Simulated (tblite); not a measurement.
## Geometry relaxation of C5H9NSi (part 1 of 2)

C5H9NSi, computed with GFN2-xTB geometry optimisation, gas phase (tblite 0.8.0).

It belongs to a series of runs on one base structure; here: constitutional isomer.

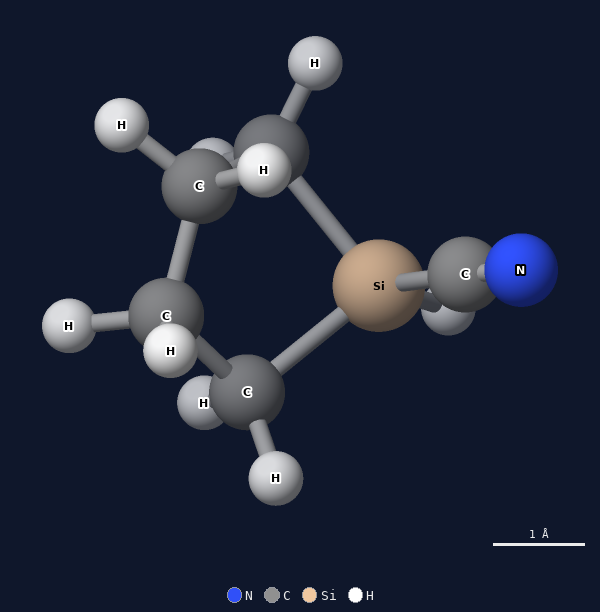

Fig. 1: The input geometry (ball-and-stick view, seen at a tilt). Bond lengths as drawn: C–C 1.47 to 1.51 Å, C–H 1.09 to 1.14 Å, C–N 1.17 Å, C–Si 1.79 to 1.89 Å and H–Si 1.43 Å.

**Input**
```
{"job": {"kind": "relax", "xc": "GFN2-xTB", "basis": "xTB"}, "charge": 0, "multiplicity": 1}
N      2.708700     0.830400     1.736700
C      2.075000     0.659000     0.774200
Si     1.116200     0.349400    -0.706400
C      0.256500    -1.317800    -0.564900
C     -0.809500    -0.994900     0.422500
C     -1.019000     0.446900     0.614100
C     -0.543100     1.238100    -0.582200
H      1.810500     0.558500    -1.933500
H     -0.217200    -1.492200    -1.545900
H      0.952000    -2.111600    -0.248300
H     -0.527500    -1.447300     1.396200
H     -1.773400    -1.478200     0.138400
H     -0.355400     0.786000     1.471800
H     -2.049400     0.707400     0.883700
H     -1.161800     0.960700    -1.455900
H     -0.470300     2.314400    -0.411800
```

The first line tells a small driver script what to run in tblite; the rest is the geometry in Å.

Machine: 1 CPU thread, shared host.

Launched with:
```bash
OMP_NUM_THREADS=1 python <driver script> task.json out
```

**What the program printed**
```
step      E/eV     max force
  0    -540.42154    4.138
  1    -540.34627   11.387
  2    -540.68121    1.982
  3    -540.77279    1.088
  4    -540.81568    0.587
  5    -540.88564    1.251
  6    -540.89961    0.693
  7    -540.90606    0.217
  8    -540.91216    0.588
  9    -540.92020    0.760
 10    -540.92670    0.531
 11    -540.93113    0.159
 12    -540.93400    0.258
 13    -540.93732    0.445
 14    -540.94053    0.378
 15    -540.94297    0.177
 16    -540.94505    0.155
 17    -540.94762    0.373
 18    -540.95112    0.495
 19    -540.95530    0.433
 20    -540.95921    0.195
 21    -540.96203    0.126
 22    -540.96445    0.245
 23    -540.96759    0.301
 24    -540.97133    0.242
 25    -540.97500    0.124
 26    -540.97803    0.112
 27    -540.98049    0.196
 28    -540.98314    0.230
 29    -540.98615    0.173
 30    -540.98899    0.130
 31    -540.99139    0.111
 32    -540.99366    0.146
 33    -540.99625    0.170
 34    -540.99871    0.137
 35    -541.00056    0.111
 36    -541.00190    0.108
 37    -541.00356    0.203
 38    -541.00634    0.186
 39    -541.01018    0.334
 40    -541.01401    0.222
 41    -541.01672    0.132
 42    -541.01901    0.128
 43    -541.02188    0.158
 44    -541.02561    0.174
 45    -541.03101    0.336
 46    -541.03594    0.350
 47    -541.04690    0.380
 48    -541.05814    0.401
 49    -541.06742    0.540
 50    -541.08106    0.316
 51    -541.04722    0.871
 52    -541.08994    1.758
 53    -541.03506    3.147
 54    -541.10571    0.219
 55    -541.11284    0.823
 56    -541.11945    0.321
 57    -541.12726    0.147
 58    -541.13411    0.291
 59    -541.13728    0.171
 60    -541.14038    0.195
 61    -541.14361    0.179
 62    -541.14696    0.165
 63    -541.14875    0.111
 64    -541.15080    0.109
 65    -541.15278    0.109
 66    -541.15501    0.121
 67    -541.15713    0.114
 68    -541.15925    0.099
 69    -541.16126    0.084
 70    -541.16314    0.105
 71    -541.16444    0.092
 72    -541.16527    0.075
 73    -541.16593    0.077
 74    -541.16676    0.083
 75    -541.16755    0.073
 76    -541.16808    0.044
 77    -541.16833    0.038
 78    -541.16849    0.035
 79    -541.16864    0.026
 80    -541.16879    0.024
 81    -541.16889    0.020
 82    -541.16896    0.025
 83    -541.16900    0.020
 84    -541.16903    0.018
 85    -541.16905    0.014
 86    -541.16907    0.011
 87    -541.16910    0.014
 88    -541.16913    0.014
 89    -541.16916    0.011
 90    -541.16918    0.012
 91    -541.16921    0.014
 92    -541.16925    0.019
 93    -541.16928    0.016
 94    -541.16932    0.013
 95    -541.16934    0.015
 96    -541.16937    0.015
 97    -541.16940    0.013
 98    -541.16943    0.010
```

**Trajectory as extended XYZ (Å, eV, eV/Å), 30 of the 99 frames kept, from step=0 to step=98**
```
16
Properties=species:S:1:pos:R:3:forces:R:3 step=0 energy=-540.42154
N     2.7087    0.8304    1.7367   -1.1810  -0.3020  -1.7390
C     2.0750    0.6590    0.7742    2.3960   0.7040   3.3000
Si    1.1162    0.3494   -0.7064   -0.6660  -0.0520  -1.9460
C     0.2565   -1.3178   -0.5649    0.9610   0.0080  -0.9260
C    -0.8095   -0.9949    0.4225   -1.3650  -2.5170   1.2940
C    -1.0190    0.4469    0.6141    0.0390   2.4570   1.6940
C    -0.5431    1.2381   -0.5822    0.2450  -0.2170  -0.5530
H     1.8105    0.5585   -1.9335    0.6020   0.1490  -0.5750
H    -0.2172   -1.4922   -1.5459    0.5180  -0.5020   0.3450
H     0.9520   -2.1116   -0.2483   -0.7090  -0.0010  -0.3940
H    -0.5275   -1.4473    1.3962   -0.2860   0.1140  -0.3030
H    -1.7734   -1.4782    0.1384    0.4790   0.1170   0.0750
H    -0.3554    0.7860    1.4718   -0.8680  -0.2150  -0.4980
H    -2.0494    0.7074    0.8837    0.0700  -0.1370   0.0470
H    -1.1618    0.9607   -1.4559    0.2180   0.6550   0.3190
H    -0.4703    2.3144   -0.4118   -0.4560  -0.2590  -0.1400
16
Properties=species:S:1:pos:R:3:forces:R:3 step=3 energy=-540.77279
N     2.7158    0.8330    1.7499   -0.4360  -0.1000  -0.6170
C     2.0965    0.6659    0.7927    0.7430   0.2080   0.7670
Si    1.1114    0.3526   -0.7469    0.3150   0.1380  -0.3540
C     0.2693   -1.3151   -0.5774   -0.0060   0.1100   0.0130
C    -0.8289   -1.0283    0.4455   -0.2390  -0.1300   0.2290
C    -1.0213    0.4828    0.6421   -0.0150   0.0400   0.2590
C    -0.5365    1.2354   -0.5879    0.0300  -0.1020   0.0350
H     1.8352    0.5649   -1.9585    0.5340   0.1440  -0.5120
H    -0.2018   -1.5129   -1.5403    0.2450  -0.4670   0.0270
H     0.9331   -2.1169   -0.2618   -0.2910  -0.1810  -0.2370
H    -0.5341   -1.4531    1.4016   -0.1660  -0.1680   0.1270
H    -1.7730   -1.4828    0.1373    0.0590  -0.0820   0.0330
H    -0.3739    0.7866    1.4718   -0.3270   0.1030   0.1450
H    -2.0544    0.7082    0.8884   -0.1410   0.0870   0.1120
H    -1.1597    0.9819   -1.4490   -0.0350   0.4030   0.0920
H    -0.4851    2.3066   -0.4187   -0.2700  -0.0030  -0.1210
16
Properties=species:S:1:pos:R:3:forces:R:3 step=7 energy=-540.90606
N     2.7162    0.8363    1.7609   -0.1150  -0.0150  -0.1840
C     2.1356    0.6772    0.7842    0.1130   0.0240  -0.1540
Si    1.1528    0.3684   -0.7925   -0.0520  -0.0540  -0.0260
C     0.2681   -1.3028   -0.5734    0.0520  -0.0560  -0.0090
C    -0.8405   -1.0347    0.4659    0.0700   0.0330  -0.0700
C    -1.0344    0.4834    0.6629    0.0130  -0.0050  -0.0220
C    -0.5278    1.2288   -0.5754    0.0150   0.0540   0.0240
H     1.9113    0.5856   -2.0227    0.0690   0.0210   0.1280
H    -0.1707   -1.5764   -1.5350   -0.0510  -0.0010   0.0300
H     0.8946   -2.1429   -0.2886    0.0360  -0.0280   0.1320
H    -0.5596   -1.4805    1.4228   -0.0840  -0.0150  -0.0690
H    -1.7745   -1.4982    0.1403    0.0440   0.0190   0.0230
H    -0.4164    0.8047    1.5055   -0.1330   0.0110   0.0860
H    -2.0726    0.7209    0.9020    0.0050  -0.0070  -0.0690
H    -1.1679    1.0340   -1.4377   -0.0060  -0.0280   0.0440
H    -0.5217    2.3051   -0.4304    0.0230   0.0460   0.1360
16
Properties=species:S:1:pos:R:3:forces:R:3 step=10 energy=-540.92670
N     2.7032    0.8368    1.7395   -0.1990  -0.0400  -0.4910
C     2.1571    0.6818    0.7393    0.2560   0.0610   0.4140
Si    1.1531    0.3625   -0.8077   -0.1150   0.0200  -0.0860
C     0.2774   -1.3109   -0.5743   -0.0620  -0.0160   0.0570
C    -0.8329   -1.0325    0.4593   -0.0670   0.0680   0.0500
C    -1.0355    0.4842    0.6646    0.0090  -0.0080   0.0030
C    -0.5230    1.2368   -0.5673    0.0090   0.0070   0.0340
H     1.9422    0.5943   -2.0127    0.0230   0.0050   0.0320
H    -0.1727   -1.5919   -1.5275    0.0020  -0.0320  -0.0150
H     0.8928   -2.1531   -0.2696    0.0710   0.0320   0.0570
H    -0.5804   -1.4889    1.4145    0.0980  -0.0050   0.0750
H    -1.7659   -1.4969    0.1438   -0.0790   0.0110  -0.1440
H    -0.4515    0.8105    1.5292    0.0090  -0.0250   0.0050
H    -2.0761    0.7215    0.8901   -0.0670  -0.0590  -0.1160
H    -1.1707    1.0413   -1.4260    0.0290   0.0250   0.0630
H    -0.5248    2.3134   -0.4066    0.0830  -0.0430   0.0600
16
Properties=species:S:1:pos:R:3:forces:R:3 step=14 energy=-540.94053
N     2.7025    0.8428    1.7053    0.2520   0.0810   0.2700
C     2.1707    0.6824    0.7062   -0.2280  -0.0660  -0.2890
Si    1.1412    0.3594   -0.8246    0.0890  -0.0370   0.0560
C     0.2737   -1.3176   -0.5665    0.0230   0.0350  -0.0210
C    -0.8402   -1.0313    0.4633    0.0120  -0.0820  -0.0310
C    -1.0405    0.4837    0.6688   -0.0600  -0.0330   0.0080
C    -0.5185    1.2417   -0.5537   -0.0030  -0.0230   0.0180
H     1.9661    0.6009   -2.0018   -0.0360  -0.0100  -0.0470
H    -0.1718   -1.6110   -1.5203    0.0270  -0.0650   0.0570
H     0.9027   -2.1475   -0.2465   -0.0080   0.0900   0.0000
H    -0.5794   -1.4920    1.4183   -0.0560   0.0240  -0.0370
H    -1.7712   -1.4897    0.1216    0.0150   0.0290   0.0360
H    -0.4740    0.8092    1.5455   -0.0310  -0.0240  -0.0170
H    -2.0908    0.7105    0.8587   -0.0260  -0.0080  -0.0120
H    -1.1701    1.0538   -1.4080   -0.0390   0.0740  -0.0160
H    -0.5080    2.3138   -0.3779    0.0690   0.0140   0.0240
16
Properties=species:S:1:pos:R:3:forces:R:3 step=17 energy=-540.94762
N     2.7192    0.8527    1.6869   -0.0580  -0.0170  -0.2620
C     2.1704    0.6802    0.6933    0.1590   0.0520   0.3330
Si    1.1427    0.3548   -0.8311   -0.0500   0.0230  -0.0200
C     0.2719   -1.3159   -0.5631    0.0360  -0.0240  -0.0160
C    -0.8453   -1.0371    0.4630    0.0240   0.0860  -0.0520
C    -1.0509    0.4779    0.6712    0.0210   0.0150  -0.0690
C    -0.5161    1.2408   -0.5438    0.0120   0.0300  -0.0420
H     1.9736    0.6028   -2.0061   -0.0790  -0.0270  -0.0140
H    -0.1659   -1.6338   -1.5099   -0.0060  -0.0340  -0.0180
H     0.9094   -2.1311   -0.2341    0.0620  -0.0210   0.0530
H    -0.5840   -1.4918    1.4194   -0.0950  -0.0370  -0.0400
H    -1.7762   -1.4836    0.1106    0.0070  -0.0570   0.0680
H    -0.4900    0.8038    1.5514   -0.0840  -0.0280  -0.0010
H    -2.1057    0.7018    0.8389    0.0120   0.0010   0.0480
H    -1.1742    1.0749   -1.3988    0.0000   0.0620  -0.0070
H    -0.4866    2.3125   -0.3591    0.0390  -0.0230   0.0370
16
Properties=species:S:1:pos:R:3:forces:R:3 step=20 energy=-540.95921
N     2.7643    0.8748    1.6447   -0.0350  -0.0180  -0.1050
C     2.1730    0.6787    0.6819    0.1440   0.0530   0.1210
Si    1.1394    0.3495   -0.8408   -0.0950   0.0600   0.0180
C     0.2777   -1.3193   -0.5610   -0.0300  -0.0940   0.0530
C    -0.8499   -1.0378    0.4514   -0.0770   0.0110   0.0330
C    -1.0679    0.4717    0.6630    0.0280   0.0530  -0.0240
C    -0.5098    1.2463   -0.5332   -0.0130   0.0740  -0.0190
H     1.9706    0.6007   -2.0149   -0.0830  -0.0270  -0.0140
H    -0.1557   -1.6819   -1.4925    0.0550   0.0020  -0.0640
H     0.9333   -2.1046   -0.1990    0.0550  -0.0890   0.0410
H    -0.6139   -1.4975    1.4098    0.0180  -0.0400   0.0340
H    -1.7810   -1.4828    0.1049   -0.0370  -0.1040  -0.0860
H    -0.5376    0.7891    1.5628   -0.0020   0.0220   0.0150
H    -2.1284    0.6867    0.8112    0.0330   0.0120   0.0100
H    -1.1823    1.1263   -1.3847    0.0640   0.0620  -0.0290
H    -0.4395    2.3091   -0.3151   -0.0240   0.0220   0.0130
16
Properties=species:S:1:pos:R:3:forces:R:3 step=24 energy=-540.97133
N     2.8229    0.8990    1.5995    0.0660   0.0090   0.1030
C     2.1905    0.6853    0.6693   -0.0530   0.0010  -0.2360
Si    1.1216    0.3486   -0.8382    0.0870  -0.1010   0.0660
C     0.2806   -1.3387   -0.5462    0.0570   0.0800   0.0060
C    -0.8703   -1.0465    0.4437    0.0530  -0.0750  -0.0380
C    -1.0844    0.4697    0.6524   -0.0590  -0.0860   0.0370
C    -0.5071    1.2671   -0.5220    0.0080  -0.0410   0.0660
H     1.9386    0.5898   -2.0274   -0.0910  -0.0240   0.0240
H    -0.1250   -1.7313   -1.4827    0.0960   0.0350   0.0910
H     0.9642   -2.0934   -0.1546   -0.1310   0.0130  -0.0120
H    -0.6438   -1.5092    1.4060   -0.0480   0.0290  -0.0200
H    -1.7925   -1.5046    0.0779    0.0520   0.0410  -0.0180
H    -0.5841    0.7794    1.5737    0.0460  -0.0030  -0.0640
H    -2.1468    0.6767    0.7840   -0.0490   0.0430  -0.0110
H    -1.1753    1.1998   -1.3812    0.0390   0.0370  -0.0080
H    -0.3969    2.3172   -0.2656   -0.0730   0.0420   0.0140
16
Properties=species:S:1:pos:R:3:forces:R:3 step=27 energy=-540.98049
N     2.8532    0.9098    1.5723   -0.0620  -0.0230  -0.1190
C     2.2135    0.6957    0.6446    0.1400   0.0380   0.1320
Si    1.1170    0.3399   -0.8282   -0.0040   0.0720  -0.0360
C     0.2885   -1.3450   -0.5322    0.0120   0.0330   0.0260
C    -0.8791   -1.0580    0.4364    0.0020   0.1030   0.0060
C    -1.0991    0.4609    0.6493   -0.0180   0.0350  -0.0440
C    -0.5047    1.2782   -0.5076    0.0250  -0.0420  -0.0010
H     1.9051    0.5792   -2.0324   -0.0330  -0.0190  -0.0470
H    -0.0907   -1.7529   -1.4701    0.0060   0.0400   0.0080
H     0.9650   -2.0958   -0.1279   -0.0370  -0.0050   0.0540
H    -0.6676   -1.5160    1.4036   -0.0480  -0.0010  -0.0120
H    -1.7929   -1.5187    0.0546    0.0310   0.0600  -0.0110
H    -0.6048    0.7756    1.5733    0.0140  -0.0830  -0.0550
H    -2.1613    0.6789    0.7691   -0.0380  -0.0340  -0.0050
H    -1.1602    1.2486   -1.3815    0.0440  -0.0470   0.0670
H    -0.3894    2.3285   -0.2346   -0.0350  -0.1260   0.0390
16
Properties=species:S:1:pos:R:3:forces:R:3 step=30 energy=-540.98899
N     2.9115    0.9332    1.5167    0.0400   0.0090   0.0140
C     2.2505    0.7086    0.6083    0.0460   0.0090   0.0370
Si    1.1112    0.3378   -0.8261    0.0270   0.0540  -0.0050
C     0.3005   -1.3479   -0.5097   -0.0230  -0.0390   0.0340
C    -0.8931   -1.0592    0.4243   -0.0590  -0.0270  -0.0030
C    -1.1283    0.4525    0.6370    0.0440   0.0240   0.0030
C    -0.4960    1.2857   -0.4839   -0.0430   0.0290  -0.0320
H     1.8623    0.5638   -2.0506    0.0200   0.0060  -0.1280
H    -0.0462   -1.7928   -1.4433   -0.0200   0.0740  -0.0090
H     0.9718   -2.0814   -0.0685    0.0240   0.0110   0.0660
H    -0.7144   -1.5237    1.3949   -0.0250   0.0080   0.0050
H    -1.7926   -1.5197    0.0176   -0.0570   0.0050  -0.0750
H    -0.6480    0.7495    1.5705   -0.0290  -0.0030   0.0690
H    -2.1963    0.6655    0.7317    0.0640  -0.0280   0.0020
H    -1.1404    1.3181   -1.3626   -0.0060  -0.1010  -0.0240
H    -0.3601    2.3189   -0.1676   -0.0020  -0.0310   0.0470
16
Properties=species:S:1:pos:R:3:forces:R:3 step=34 energy=-540.99871
N     2.9973    0.9644    1.4507    0.0880   0.0200   0.0620
C     2.3095    0.7287    0.5661   -0.0780  -0.0160  -0.1110
Si    1.1143    0.3430   -0.8243    0.0280  -0.0590  -0.0040
C     0.3149   -1.3519   -0.4712    0.0230   0.0760  -0.0020
C    -0.9218   -1.0673    0.4053    0.0060  -0.0150  -0.0120
C    -1.1554    0.4411    0.6243    0.0090  -0.0570   0.0550
C    -0.4888    1.2962   -0.4575    0.0760  -0.0610   0.0390
H     1.8036    0.5432   -2.1011   -0.0440  -0.0070   0.0650
H     0.0098   -1.8202   -1.4076    0.0140   0.0050   0.0100
H     0.9795   -2.0600    0.0223    0.0110   0.0480  -0.0200
H    -0.7863   -1.5328    1.3825   -0.0710  -0.0540  -0.0310
H    -1.8043   -1.5184   -0.0499   -0.0040   0.0130  -0.0360
H    -0.7088    0.7164    1.5811   -0.0240   0.0360   0.0440
H    -2.2255    0.6456    0.6869    0.0110   0.0420   0.0140
H    -1.1150    1.3797   -1.3450   -0.0250  -0.0470   0.0010
H    -0.3306    2.3012   -0.0739   -0.0200   0.0750  -0.0760
16
Properties=species:S:1:pos:R:3:forces:R:3 step=37 energy=-541.00356
N     3.0080    0.9648    1.4486   -0.0730  -0.0260  -0.1630
C     2.3223    0.7343    0.5580    0.1230   0.0340   0.1580
Si    1.1229    0.3416   -0.8223   -0.0380   0.0550   0.0350
C     0.3196   -1.3437   -0.4634   -0.0330  -0.0700  -0.0090
C    -0.9265   -1.0696    0.4010   -0.0130   0.0370   0.0280
C    -1.1514    0.4357    0.6312   -0.0210   0.0950   0.0080
C    -0.4821    1.2901   -0.4525   -0.0540   0.0480   0.0040
H     1.7888    0.5393   -2.1084   -0.0030  -0.0040   0.0230
H     0.0178   -1.8047   -1.4038    0.0270  -0.0450  -0.0100
H     0.9759   -2.0564    0.0326    0.0430   0.0280  -0.0250
H    -0.8086   -1.5419    1.3764   -0.0420  -0.0880  -0.0200
H    -1.8068   -1.5136   -0.0690    0.0390   0.0500  -0.0250
H    -0.7136    0.7175    1.5914    0.0220  -0.0350   0.0050
H    -2.2190    0.6510    0.6900   -0.0330   0.0190   0.0050
H    -1.1109    1.3595   -1.3446    0.0470  -0.0490   0.0930
H    -0.3438    2.3049   -0.0767    0.0070  -0.0480  -0.1090
16
Properties=species:S:1:pos:R:3:forces:R:3 step=41 energy=-541.01672
N     3.1201    0.9998    1.3590   -0.0120  -0.0030  -0.0890
C     2.3920    0.7589    0.5068    0.0380  -0.0050   0.0690
Si    1.1237    0.3440   -0.8037   -0.0310  -0.0110   0.0330
C     0.3332   -1.3434   -0.4215    0.0150  -0.0030   0.0290
C    -0.9600   -1.0737    0.3804    0.0210  -0.0220  -0.0530
C    -1.1802    0.4311    0.6411    0.0110  -0.0590   0.0200
C    -0.4678    1.2933   -0.4072   -0.0780   0.0150   0.0020
H     1.7063    0.5133   -2.1332    0.0540   0.0250   0.0190
H     0.0900   -1.8393   -1.3638    0.0260  -0.0620   0.1140
H     1.0046   -2.0074    0.1224   -0.0710  -0.0120  -0.0170
H    -0.9308   -1.5993    1.3386    0.0330   0.0430  -0.0800
H    -1.8090   -1.4841   -0.1699   -0.0040   0.0820  -0.0450
H    -0.7795    0.6829    1.6260    0.0060  -0.0120  -0.0300
H    -2.2508    0.6519    0.6512    0.0600   0.0070   0.0690
H    -1.0808    1.3769   -1.3027   -0.0580  -0.0130  -0.0730
H    -0.3185    2.3040   -0.0350   -0.0090   0.0270   0.0300
16
Properties=species:S:1:pos:R:3:forces:R:3 step=44 energy=-541.02561
N     3.2370    1.0415    1.2461    0.0150  -0.0080  -0.0590
C     2.4607    0.7771    0.4456   -0.1160  -0.0260  -0.0370
Si    1.1149    0.3456   -0.7896    0.0590  -0.0210  -0.0590
C     0.3488   -1.3483   -0.3747    0.0060   0.0520  -0.0160
C    -0.9892   -1.0797    0.3483   -0.0530   0.0050  -0.0300
C    -1.2138    0.4172    0.6450    0.0590   0.0120  -0.0270
C    -0.4691    1.3041   -0.3608    0.1220  -0.0680  -0.0770
H     1.6518    0.4968   -2.1519   -0.0140   0.0200   0.1720
H     0.1647   -1.9067   -1.2942    0.0240  -0.0170   0.0730
H     1.0211   -1.9608    0.2241   -0.0870  -0.0150   0.0780
H    -1.0384   -1.6381    1.2872    0.0230   0.0260  -0.1000
H    -1.8112   -1.4374   -0.2752    0.0520  -0.0080  -0.0460
H    -0.8569    0.6392    1.6527    0.0380   0.0250  -0.0350
H    -2.2832    0.6408    0.6105    0.0490  -0.0120   0.1230
H    -1.0654    1.4195   -1.2670   -0.0310   0.0710   0.0400
H    -0.2793    2.2981    0.0426   -0.1470  -0.0360  -0.0020
16
Properties=species:S:1:pos:R:3:forces:R:3 step=47 energy=-541.04690
N     3.3761    1.0830    1.1025   -0.2360  -0.1000  -0.2810
C     2.5392    0.7986    0.3689    0.1060   0.0730   0.2440
Si    1.1113    0.3483   -0.7604    0.1120  -0.0360  -0.0180
C     0.3713   -1.3424   -0.3123   -0.1000  -0.2210   0.0850
C    -1.0265   -1.0786    0.2949    0.0210  -0.0160  -0.0020
C    -1.2365    0.3999    0.6530    0.0170   0.1130   0.0080
C    -0.4651    1.3046   -0.3163   -0.0230   0.0450  -0.0340
H     1.5792    0.4811   -2.1407    0.0500   0.0400  -0.0090
H     0.2670   -1.9770   -1.1914   -0.0150   0.0460  -0.0890
H     1.0100   -1.9200    0.3584   -0.0950   0.1550   0.1590
H    -1.1767   -1.6904    1.1888   -0.0200   0.0090  -0.1230
H    -1.7966   -1.3561   -0.4295    0.1160  -0.0770  -0.0190
H    -0.9185    0.5878    1.6792    0.2020  -0.0050  -0.0140
H    -2.3002    0.6412    0.6112   -0.0470  -0.0240   0.0400
H    -1.0525    1.4362   -1.2296    0.0210   0.0880   0.0970
H    -0.2890    2.2927    0.1118   -0.1100  -0.0900  -0.0450
```

Run time: the GFN2-xTB geometry optimisation behind this (16 atoms in its input) took 1.6 s on one thread of Intel Xeon at 2.5 GHz, with a peak memory of 0.18 GiB. The machine was shared, so the time is rough.
